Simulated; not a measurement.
Run report: SiNH$_{6}$Cl, geometry relaxation

The run: geometry relaxation of SiNH$_{6}$Cl. Method and program: UKS PBE/def2-SVP.

The input holds or restrains some coordinates. It belongs to a series of runs on one base structure; here: pulled along the bonds that form and break, towards end A. Figures and captions count atoms from 1; the log counts them from 0 in places.

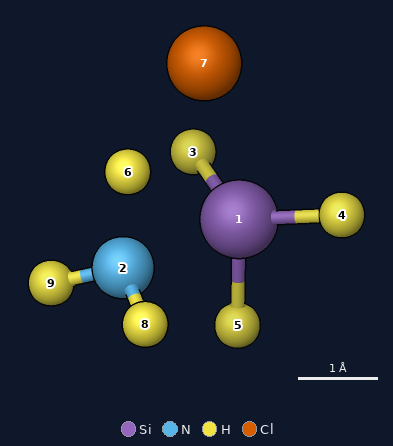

**Figure 1.** The starting structure (ball-and-stick view, seen at a tilt; atoms are numbered from 1 in the order of the input). Bond lengths as drawn: H–N 1.01 Å and H–Si 1.45 to 1.49 Å.

Input:
```yaml
crystal:
  periodic: [false, false, false]
  atoms:
    - { symbol: Si, position_ang: [-0.1895, 0.0621, -1.0102] }
    - { symbol: "N", position_ang: [0.0063, -0.5298, 1.0179] }
    - { symbol: H, position_ang: [-1.3, 0.9828, -1.1715] }
    - { symbol: H, position_ang: [1.1063, 0.0272, -1.6646] }
    - { symbol: H, position_ang: [-0.7836, -1.2565, -1.3475] }
    - { symbol: H, position_ang: [0.5474, 0.6605, 1.277] }
    - { symbol: Cl, position_ang: [0.8217, 2.0038, 0.183] }
    - { symbol: H, position_ang: [0.6485, -1.2857, 1.1965] }
    - { symbol: H, position_ang: [-0.8572, -0.6644, 1.5194] }
magnetization:
  spin_polarized: true
basis:
  gaussian: { orbitals: def2-SVP }
hamiltonian:
  xc: pbe
relax:
  f_tol: 0.15
  max_steps: 25
  restrain:
    - { distance: [0, 6], at: 3.43, k: 30.0 }
    - { distance: [5, 1], at: 2.32, k: 30.0 }
    - { distance: [0, 1], at: 1.82, k: 30.0 }
    - { distance: [5, 6], at: 1.33, k: 30.0 }
```

Launched with:
```bash
dft run input.yaml --threads 2 --pin off --max-ram 3072MiB --backend cpu --events-out ev --progress --plain --runs-dir out
```

Output:
```
The last accepted step is kept in [file] (removed where the run ends without a failure and the disk answers)
Engine: dft, aarch64-unknown-linux-gnu
Functional definition: PBE
  parameter kappa = 0.804
  parameter beta = 0.06672455060314922
  exchange = pbe_x(kappa = kappa, mu = beta*pi^2/3)
  correlation = pbe_c(beta = beta)
911 factors; their error is unknown
mean field evaluation 1: about -21963.0763 eV, gradient 3.7e1 eV
mean field evaluation 2: about -21943.7898 eV, gradient 6.9e1 eV
mean field evaluation 4: about -21968.6718 eV, gradient 4.1e0 eV
mean field evaluation 8: about -21968.7720 eV, gradient 3.9e-2 eV
mean field evaluation 16: about -21968.7120 eV, gradient 1.3e-5 eV
mean field -21968.71202433 eV, -807.3352759661 hartree, gradient 1.3e-5 eV, S^2 0.000000; 0 other end points of the search recorded, 0 dependent functions left out
the calculation of the forces begins
reference -21968.71205645 eV, -807.3352771468 hartree; 22, 22 occupied and 58, 58 virtual orbitals, 911 factors
relax step   1: F+E_penalty+E_count = -21968.71202433 eV  Δ(F+E_penalty+E_count) = +0.000e0 eV  max|allowed force component| = 3.592e0 eV/Å  E_restraint = 31.83846598 eV  max|allowed force component, restraints' pulls added| = 3.422e1 eV/Å  Δτ_max = 0.0000 Å  (27 SCF iters, accepted)
  distance Si 0 - Cl 6 = 2.4933 Å
  distance H 5 - N 1 = 1.3329 Å
  distance Si 0 - N 1 = 2.1218 Å
  distance H 5 - Cl 6 = 1.7540 Å
these checks for a lower state are left out or cut short: starts, cluster_reference, orbital_swaps, neighbouring_geometries, increment
911 factors; their error is unknown
mean field -21968.46865437 eV, -807.3263322853 hartree, gradient 9.5e-6 eV, S^2 0.000000; 0 other end points of the search recorded, 0 dependent functions left out
[... from here on the field's lines of each further geometry are left out, up to the last ...]
relax step   2: F+E_penalty+E_count = -21968.46865437 eV  Δ(F+E_penalty+E_count) = +2.434e-1 eV  max|allowed force component| = 2.983e0 eV/Å  E_restraint = 14.70701225 eV  max|allowed force component, restraints' pulls added| = 2.446e1 eV/Å  Δτ_max = 0.1949 Å  (32 SCF iters, accepted)
relax step   3: F+E_penalty+E_count = -21968.45340164 eV  Δ(F+E_penalty+E_count) = +1.525e-2 eV  max|allowed force component| = 3.832e0 eV/Å  E_restraint = 4.74336352 eV  max|allowed force component, restraints' pulls added| = 1.297e1 eV/Å  Δτ_max = 0.1949 Å  (32 SCF iters, accepted)
relax step   4: F+E_penalty+E_count = -21968.93284757 eV  Δ(F+E_penalty+E_count) = -4.794e-1 eV  max|allowed force component| = 2.324e0 eV/Å  E_restraint = 0.39460521 eV  max|allowed force component, restraints' pulls added| = 3.361e0 eV/Å  Δτ_max = 0.1931 Å  (33 SCF iters, accepted)
relax step   5: F+E_penalty+E_count = -21969.38425471 eV  Δ(F+E_penalty+E_count) = -4.514e-1 eV  max|allowed force component| = 9.157e-1 eV/Å  E_restraint = 0.01747435 eV  max|allowed force component, restraints' pulls added| = 5.221e-1 eV/Å  Δτ_max = 0.1990 Å  (27 SCF iters, accepted)
relax step   6: F+E_penalty+E_count = -21969.47259932 eV  Δ(F+E_penalty+E_count) = -8.834e-2 eV  max|allowed force component| = 6.556e-1 eV/Å  E_restraint = 0.02499234 eV  max|allowed force component, restraints' pulls added| = 1.383e0 eV/Å  Δτ_max = 0.1948 Å  (27 SCF iters, accepted)
relax step   7: F+E_penalty+E_count = -21969.48396417 eV  Δ(F+E_penalty+E_count) = -1.136e-2 eV  max|allowed force component| = 4.075e-1 eV/Å  E_restraint = 0.01664793 eV  max|allowed force component, restraints' pulls added| = 7.424e-1 eV/Å  Δτ_max = 0.2000 Å  (28 SCF iters, accepted)
relax step   8: F+E_penalty+E_count = -21969.48292219 eV  Δ(F+E_penalty+E_count) = +1.042e-3 eV  max|allowed force component| = 7.050e-1 eV/Å  E_restraint = 0.00498452 eV  max|allowed force component, restraints' pulls added| = 3.856e-1 eV/Å  Δτ_max = 0.1998 Å  (28 SCF iters, accepted)
relax step   9: F+E_penalty+E_count = -21969.48710050 eV  Δ(F+E_penalty+E_count) = -4.178e-3 eV  max|allowed force component| = 7.094e-1 eV/Å  E_restraint = 0.01261475 eV  max|allowed force component, restraints' pulls added| = 1.399e0 eV/Å  Δτ_max = 0.1908 Å  (29 SCF iters, rejected (line search))
the calculation of the forces begins
reference -21969.51200754 eV, -807.3646748069 hartree; 22, 22 occupied and 58, 58 virtual orbitals, 911 factors
relax step  10: F+E_penalty+E_count = -21969.51197340 eV  Δ(F+E_penalty+E_count) = -2.905e-2 eV  max|allowed force component| = 5.263e-1 eV/Å  E_restraint = 0.00997415 eV  max|allowed force component, restraints' pulls added| = 1.068e-1 eV/Å  Δτ_max = 0.0954 Å  (27 SCF iters, accepted)
  distance Si 0 - Cl 6 = 3.4387 Å
  distance H 5 - N 1 = 2.3077 Å
  distance Si 0 - N 1 = 1.8007 Å
  distance H 5 - Cl 6 = 1.3219 Å
911 factors; their error is unknown
mean field evaluation 96: about -21969.5120 eV, gradient 1.2e-2 eV
```

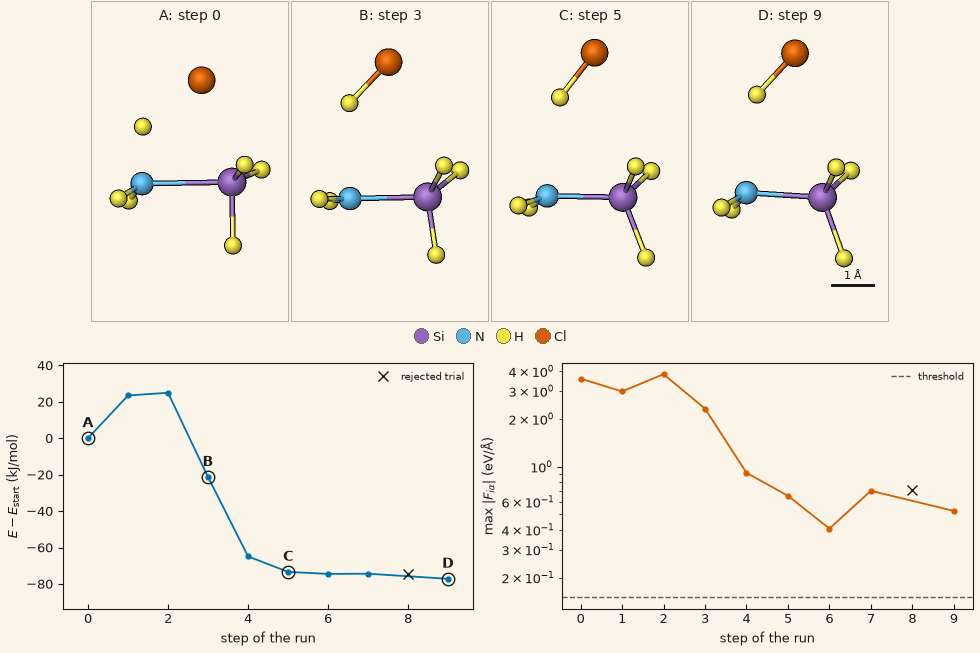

**Figure 2.** Frames of the restrained relaxation (ball-and-stick view, seen at a tilt) above the curves, on which the letters mark them (the first geometry is step 0 here and step 1 in the log).

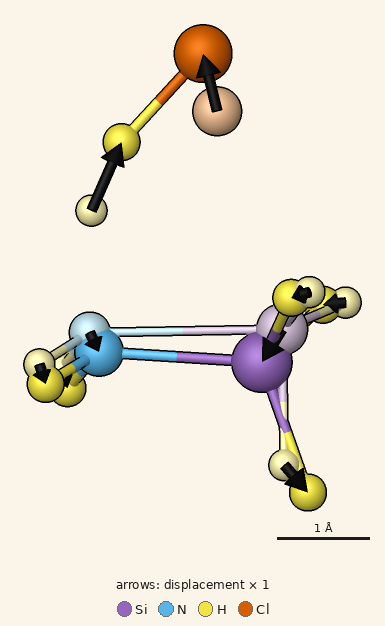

**Figure 3.** Start (faint) and end (solid) with the displacements as black arrows, at true length (ball-and-stick view, seen at a tilt). The two geometries are laid on each other by the best rigid fit. The atom that moves furthest after the best rigid fit is H6 (0.82 Å). By element the largest moves are H 0.82 Å, Cl 0.65 Å, Si 0.42 Å, N 0.24 Å. Among the contacts that change: H6–Cl7 1.754 → 1.322 Å, Si1–N2 2.122 → 1.801 Å, Si1–H3 1.452 → 1.498 Å, Si1–H5 1.485 → 1.514 Å. New bonds form: H6–Cl7 (1.75 → 1.32 Å). Among the angles that change: N2–Si1–H5 90.4° → 113.4°, H3–Si1–H4 130.4° → 112.8°, H3–Si1–H5 103.4° → 107.8°. After 9 geometry steps the energy has fallen by 77.2 kJ/mol. Largest force component: 3.6 eV/Å at the start, 0.53 eV/Å at the end. The line search rejected the trial step at point 8 (counted from 0) and went back. (Atoms are counted from 1 in the order of the input.)

```
mean field -21969.51197340 eV, -807.3646735525 hartree, gradient 8.8e-6 eV, S^2 0.000000; 1 other end points of the search recorded, 0 dependent functions left out
the calculation of the forces begins
reference -21969.51200754 eV, -807.3646748069 hartree; 22, 22 occupied and 58, 58 virtual orbitals, 911 factors
Total energy: -21969.51200754 eV, -807.3646748069 hartree
Atom 0 at    -0.302281    -0.312737    -0.877955 Å, force    -0.050951    -0.371979     0.480027 eV/Å
Atom 1 at    -0.082688    -0.701523     0.866525 Å, force     0.032426     0.495369    -0.526325 eV/Å
Atom 2 at    -1.206520     0.878197    -0.961352 Å, force    -0.000210     0.006335     0.004974 eV/Å
Atom 3 at     1.052652    -0.054487    -1.462581 Å, force     0.001753     0.001664     0.016745 eV/Å
Atom 4 at    -0.941155    -1.434492    -1.668435 Å, force     0.007415     0.009865    -0.003206 eV/Å
Atom 5 at     0.755667     1.429510     1.151622 Å, force    -0.003553    -0.050913    -0.234765 eV/Å
Atom 6 at     1.110490     2.512251     0.481475 Å, force    -0.009237    -0.092747     0.285619 eV/Å
Atom 7 at     0.562131    -1.472995     1.070963 Å, force    -0.005377     0.017178     0.005236 eV/Å
Atom 8 at    -0.948396    -0.843724     1.399738 Å, force     0.027735    -0.014774    -0.028305 eV/Å
Dipole moment:    -0.171843    -0.521146     0.225817 e Å
```

Trajectory as extended XYZ (Å, eV, eV/Å), 10 frames, from step=1 to step=10:
```
9
Properties=species:S:1:pos:R:3:forces:R:3 step=1 energy=-21968.71202
Si   -0.1895    0.0621   -1.0102    0.1496  -0.9082   2.3564
N     0.0063   -0.5298    1.0179    1.2183   3.5924  -1.2675
H    -1.3000    0.9828   -1.1715   -0.6149   0.5342  -0.3385
H     1.1063    0.0272   -1.6646    0.6354   0.0365  -0.5938
H    -0.7836   -1.2565   -1.3475   -0.2994  -0.6119  -0.2796
H     0.5474    0.6605    1.2770   -1.0333  -1.9660  -0.9489
Cl    0.8217    2.0038    0.1830    0.2845   0.3917   0.5607
H     0.6485   -1.2857    1.1965    0.4940  -0.8118   0.1064
H    -0.8572   -0.6644    1.5194   -0.8343  -0.2570   0.4048
9
Properties=species:S:1:pos:R:3:forces:R:3 step=2 energy=-21968.46865
Si   -0.2450   -0.0734   -1.0218    1.0612   1.0873   2.9829
N    -0.0480   -0.6127    0.9226    0.8365   2.7006  -1.2114
H    -1.2999    0.9781   -1.1733    0.1383  -0.0286  -0.0361
H     1.1027    0.0241   -1.6657   -0.1214   0.0784   0.0056
H    -0.7988   -1.2896   -1.3577   -1.2440  -2.4978  -1.2242
H     0.6139    0.8418    1.2511   -0.4238  -0.0780  -1.5784
Cl    0.8911    2.1015    0.3264    0.0726  -0.5437   1.2087
H     0.6506   -1.2981    1.1965    0.1625  -0.4996  -0.1473
H    -0.8668   -0.6719    1.5219   -0.4820  -0.2186   0.0001
9
Properties=species:S:1:pos:R:3:forces:R:3 step=3 energy=-21968.45340
Si   -0.2864   -0.1808   -1.0180    1.8542   2.8672   3.4036
N    -0.1068   -0.7106    0.8339    0.4674   1.6796  -0.8001
H    -1.2912    0.9729   -1.1706    0.4983  -0.5107   0.1007
H     1.0945    0.0256   -1.6598   -0.6280  -0.0574   0.3121
H    -0.8213   -1.3339   -1.3815   -1.9543  -3.8317  -2.0880
H     0.6840    1.0235    1.2440   -0.0824   0.6151  -1.3317
Cl    0.9468    2.1792    0.4399    0.0235  -0.6472   1.1730
H     0.6508   -1.3021    1.1928   -0.0879  -0.0662  -0.3817
H    -0.8705   -0.6739    1.5192   -0.0908  -0.0488  -0.3880
9
Properties=species:S:1:pos:R:3:forces:R:3 step=4 energy=-21968.93285
Si   -0.3172   -0.2761   -0.9855    1.2992   2.0941   2.2287
N    -0.1547   -0.7908    0.7656    0.3946   1.0182  -0.0679
H    -1.2647    0.9440   -1.1604    0.4848  -0.7093   0.2003
H     1.0614    0.0206   -1.6384   -0.7181  -0.2274   0.4261
H    -0.8769   -1.4297   -1.4664   -1.3020  -2.3243  -1.8417
H     0.7498    1.1925    1.2445   -0.1284  -0.0757  -0.4045
Cl    1.0235    2.3007    0.5690    0.1164   0.0893   0.3458
H     0.6441   -1.2925    1.1740   -0.0889   0.0741  -0.4472
H    -0.8654   -0.6688    1.4975   -0.0577   0.0611  -0.4396
9
Properties=species:S:1:pos:R:3:forces:R:3 step=5 energy=-21969.38426
Si   -0.3270   -0.3246   -0.9426    0.2485   0.1448   0.9157
N    -0.1467   -0.7797    0.7851    0.2518   0.8559  -0.4136
H    -1.2346    0.8784   -1.1043    0.1027  -0.2413   0.1889
H     1.0167   -0.0151   -1.5719   -0.1626  -0.1346   0.2339
H    -0.9269   -1.4610   -1.6563   -0.2870  -0.4557  -0.5221
H     0.7810    1.2820    1.2265   -0.1372  -0.2062  -0.2275
Cl    1.0725    2.4020    0.6061    0.1042   0.1553   0.1835
H     0.6402   -1.3042    1.1661    0.0905  -0.1224  -0.2084
H    -0.8752   -0.6778    1.4914   -0.2107   0.0043  -0.1503
9
Properties=species:S:1:pos:R:3:forces:R:3 step=6 energy=-21969.47260
Si   -0.3064   -0.3041   -0.8870   -0.1731  -0.6328   0.4148
N    -0.1281   -0.7602    0.8334    0.1707   0.1100   0.4746
H    -1.2270    0.8781   -0.9634    0.0484  -0.0128   0.0479
H     1.0594   -0.0279   -1.4433   -0.0199   0.0174   0.0632
H    -0.9191   -1.4109   -1.7241    0.0256   0.0696  -0.0033
H     0.7765    1.3671    1.0513   -0.0508  -0.0405  -0.1194
Cl    1.1030    2.5251    0.5066    0.0110  -0.1078   0.2224
H     0.5877   -1.4504    1.1491   -0.5076   0.5116  -0.4444
H    -0.9461   -0.8167    1.4774    0.4958   0.0852  -0.6556
9
Properties=species:S:1:pos:R:3:forces:R:3 step=7 energy=-21969.48396
Si   -0.3277   -0.3534   -0.8926    0.1378   0.1389   0.3695
N    -0.0798   -0.6564    0.8580   -0.1044  -0.1195  -0.2555
H    -1.2230    0.8463   -0.9502   -0.0731  -0.0393  -0.1046
H     1.0393   -0.0503   -1.4253   -0.0130  -0.0613  -0.1203
H    -0.9405   -1.4547   -1.7388    0.0282  -0.0186   0.1844
H     0.8407    1.4348    1.2282   -0.0792   0.0431  -0.4075
Cl    1.0804    2.4884    0.4629    0.0491  -0.1017   0.3889
H     0.5593   -1.4374    1.0688   -0.0703   0.1215  -0.0054
H    -0.9487   -0.8173    1.3889    0.1249   0.0369  -0.0494
9
Properties=species:S:1:pos:R:3:forces:R:3 step=8 energy=-21969.48292
Si   -0.2870   -0.3070   -0.8788   -0.0082  -0.5492   0.6410
N    -0.0484   -0.7312    0.8591   -0.1847   0.7050  -0.5404
H    -1.1924    0.8797   -0.9450   -0.0155   0.0680   0.0409
H     1.0605   -0.0535   -1.4720    0.0520   0.0282  -0.0426
H    -0.9388   -1.4243   -1.6550   -0.0231  -0.0292  -0.0926
H     0.6663    1.4511    1.1320    0.1835   0.0288  -0.2698
Cl    1.1206    2.5156    0.4836   -0.1214  -0.1896   0.3389
H     0.5253   -1.5587    1.0509    0.0218   0.0312   0.0206
H    -0.9062   -0.7715    1.4252    0.0956  -0.0932  -0.0960
9
Properties=species:S:1:pos:R:3:forces:R:3 step=9 energy=-21969.48710 accepted=F
Si   -0.2960   -0.3133   -0.8774   -0.0837  -0.3276   0.5576
N    -0.0850   -0.7049    0.8699    0.0644   0.4634  -0.5338
H    -1.2032    0.8738   -0.9520   -0.0110   0.0191  -0.0131
H     1.0578   -0.0498   -1.4572    0.0398   0.0088   0.0055
H    -0.9303   -1.4301   -1.6713   -0.0088  -0.0430  -0.0315
H     0.8476    1.3920    1.1409   -0.0307   0.5595  -0.5624
Cl    1.0364    2.5513    0.4739   -0.0293  -0.7094   0.6196
H     0.5320   -1.4997    1.0747   -0.0314   0.0281   0.0028
H    -0.9594   -0.8192    1.3986    0.0907   0.0010  -0.0446
9
Properties=species:S:1:pos:R:3:forces:R:3 step=10 energy=-21969.51197
Si   -0.3023   -0.3127   -0.8780   -0.0510  -0.3720   0.4800
N    -0.0827   -0.7015    0.8665    0.0324   0.4954  -0.5263
H    -1.2065    0.8782   -0.9614   -0.0002   0.0063   0.0050
H     1.0527   -0.0545   -1.4626    0.0018   0.0017   0.0167
H    -0.9412   -1.4345   -1.6684    0.0074   0.0099  -0.0032
H     0.7557    1.4295    1.1516   -0.0036  -0.0509  -0.2348
Cl    1.1105    2.5123    0.4815   -0.0092  -0.0927   0.2856
H     0.5621   -1.4730    1.0710   -0.0054   0.0172   0.0052
H    -0.9484   -0.8437    1.3997    0.0277  -0.0148  -0.0283
```

Summary:

| quantity | value |
| --- | --- |
| outcome | converged under the restraints of the input |
| total energy | −21969.5120 eV |
| mean-field energy | −21969.5120 eV |
| largest force (length of the vector) at the end, held atoms and coordinates included | 0.724 eV/Å |
| hardware | 2 threads of Arm Neoverse V2, 24 GiB of memory available, shared host |
| wall time | 18 s (CPU time 33 s) |
| peak memory | 0.14 GiB |
